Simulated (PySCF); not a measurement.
**NMR shielding calculation of C$_{4}$H$_{8}$O$_{2}$**

System: C$_{4}$H$_{8}$O$_{2}$, SMILES COCC(C)=O.
Method: GIAO B97-2/pcSseg-1 NMR shielding, non-relativistic, IEF-PCM chloroform (PySCF 2.14.0).

The geometry comes from this level: GFN2-xTB. Figures and captions count atoms from 1; the log counts them from 0 in places.

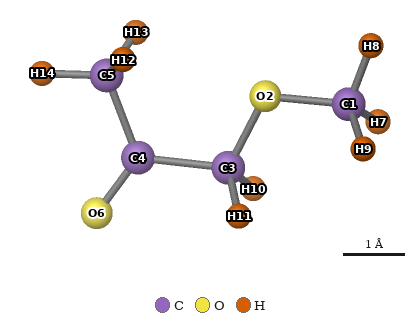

**Figure 1.** The input geometry (ball-and-stick view, seen at a tilt; atoms are numbered from 1 in the order of the input). Bond lengths as drawn: C–C 1.50 to 1.52 Å, C–H 1.09 to 1.10 Å and C–O 1.20 to 1.40 Å.

Input
```
{"job": {"xc": "B97-2", "basis": "pcSseg-1", "solvent": "chloroform", "kind": "nmr", "pop": false}, "charge": 0, "multiplicity": 1}
C      2.005769     0.449534    -0.741443
O      0.626386     0.385851    -0.483058
C      0.300061    -0.549119     0.512293
C     -1.198155    -0.594077     0.778176
C     -2.017061     0.347642    -0.047951
O     -1.653985    -1.346056     1.601233
H      2.391679    -0.517120    -1.087771
H      2.141224     1.194953    -1.522230
H      2.565204     0.751115     0.152642
H      0.625944    -1.562136     0.224016
H      0.806561    -0.307394     1.461254
H     -1.662984     1.362743     0.114572
H     -1.862550     0.120287    -1.100076
H     -3.068771     0.263305     0.209629
```

The first line tells a small driver script what to run in PySCF; the rest is the geometry in Å.

Run on 1 CPU thread, shared host.

Command:
```bash
OMP_NUM_THREADS=1 python <driver script> task.json out
```

Output
```
coarse grid: 11480 points
cycle   1  E = -307.3228541908  dE =  7.334e-01  |g| = 9.091e-01  |ddm| = 3.154e+00
cycle   2  E = -306.9537083174  dE =  3.691e-01  |g| = 1.660e+00  |ddm| = 2.083e+00
cycle   3  E = -307.4700956377  dE = -5.164e-01  |g| = 1.896e-01  |ddm| = 1.547e+00
cycle   4  E = -307.4768653377  dE = -6.770e-03  |g| = 7.790e-02  |ddm| = 1.932e-01
cycle   5  E = -307.4778821682  dE = -1.017e-03  |g| = 2.102e-02  |ddm| = 6.194e-02
cycle   6  E = -307.4779674367  dE = -8.527e-05  |g| = 4.056e-03  |ddm| = 1.606e-02
cycle   7  E = -307.4779704109  dE = -2.974e-06  |g| = 8.651e-04  |ddm| = 2.789e-03
final grid: 110224 points
cycle   8  E = -307.5326932202  dE = -5.193e-05  |g| = 7.259e-03  |ddm| = 2.401e-02
cycle   9  E = -307.5326763332  dE =  1.689e-05  |g| = 1.216e-02  |ddm| = 1.283e-02
cycle  10  E = -307.5327019174  dE = -2.558e-05  |g| = 1.290e-03  |ddm| = 8.444e-03
cycle  11  E = -307.5327022152  dE = -2.978e-07  |g| = 3.185e-04  |ddm| = 9.665e-04
cycle  12  E = -307.5327022307  dE = -1.551e-08  |g| = 1.170e-04  |ddm| = 3.071e-04
cycle  13  E = -307.5327022335  dE = -2.798e-09  |g| = 1.388e-05  |ddm| = 1.035e-04
cycle  14  E = -307.5327022336  dE = -4.354e-11  |g| = 2.766e-06  |ddm| = 1.271e-05
```

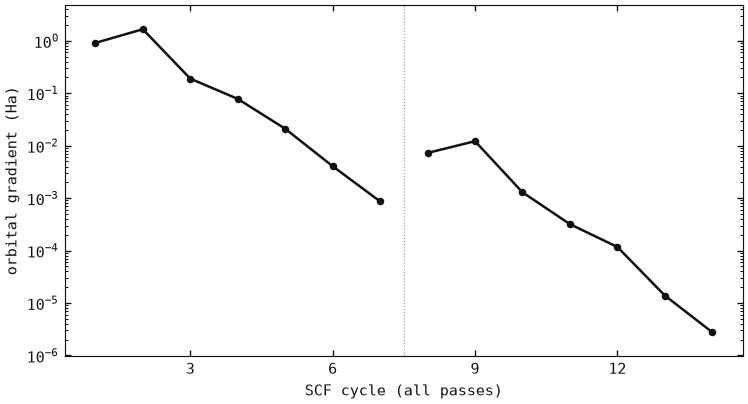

**Figure 2.** Convergence of the self-consistent field: orbital gradient against the SCF cycle. The dotted line marks the change from a coarse to the final integration grid. The first 7 cycles use a coarse grid, the final grid takes over at cycle 8, and the field converges after 14 cycles in all.

```
converged SCF energy = -307.5327022336

GIAO shielding tensors (ppm)
atom      isotropic    diamagn.    paramagn.     s11        s22        s33       span
  0 C      125.789     243.248    -117.459     96.450     98.682    182.235     85.785
  1 O      318.448     400.694     -82.245    280.850    318.960    355.534     74.684
  2 C      104.333     250.062    -145.729     79.736     90.794    142.469     62.733
  3 C      -29.140     250.577    -279.716   -106.427    -73.911     92.919    199.346
  4 C      155.614     251.819     -96.205    133.028    148.308    185.506     52.479
  5 O     -264.002     398.465    -662.467   -791.143   -351.514    350.650   1141.792
  6 H       28.340      28.838      -0.499     24.885     25.916     34.218      9.334
  7 H       27.818      28.745      -0.927     23.917     25.676     33.861      9.944
  8 H       28.336      28.845      -0.509     24.870     25.929     34.210      9.340
  9 H       27.830      31.280      -3.450     24.689     26.794     32.008      7.319
 10 H       27.839      31.282      -3.443     24.713     26.793     32.012      7.299
 11 H       29.148      30.775      -1.628     25.175     30.156     32.112      6.937
 12 H       29.184      30.717      -1.533     25.262     30.049     32.242      6.980
 13 H       30.000      28.338       1.662     26.788     28.165     35.046      8.258
```

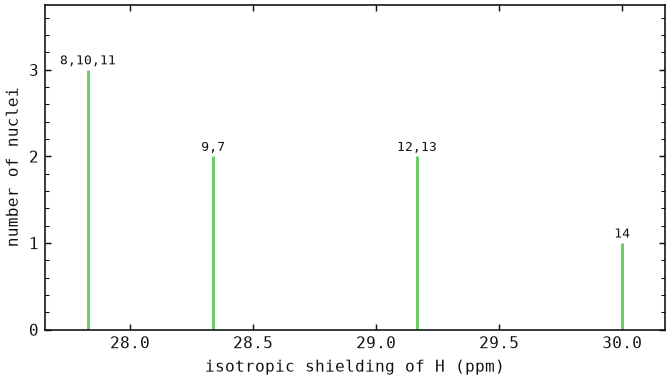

**Figure 3.** Isotropic shieldings of the hydrogen nuclei in this fixed geometry, labelled by atom number; shielding grows to the right, so chemical shift grows to the left. The least shielded is H8 (27.8 ppm), the most shielded H14 (30.0 ppm).

Key numbers

- outcome: converged
- total energy: −307.532702 hartree
- HOMO: −7.12 eV
- LUMO: −0.48 eV
- dipole moment: 3.54 D
- isotropic shielding, C: −29.1 to 155.6 ppm
- isotropic shielding, O: −264.0 to 318.4 ppm
- isotropic shielding, H: 27.8 to 30.0 ppm
- wall time: 12 s
- peak memory: 0.85 GiB

Hardware used: one thread of Intel Xeon Platinum 8488C. The machine was shared with other jobs.
